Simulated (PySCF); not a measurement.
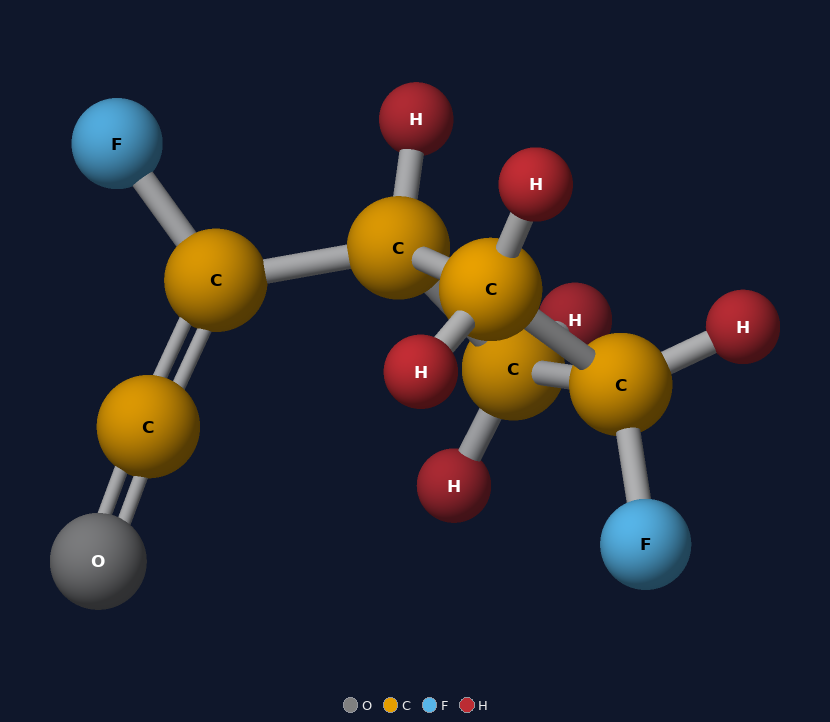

Geometry: an end point of a reaction path computed with GFN2-xTB. Properties computed with PBE0/pcSseg-1, gas phase (PySCF 2.14.0).

### What is the HOMO energy (Kohn–Sham orbital)?

−6.68 eV.

### Give the HOMO–LUMO gap at this level.

4.57 eV.

### Give the dipole moment at this level.

2.42 D.

Timing: the PBE0/pcSseg-1 NMR shielding run behind this (15 atoms in its input) needed 25 s of wall time on one thread of Intel Xeon Platinum 8488C, with a peak memory of 0.88 GiB. The host was shared with other jobs.
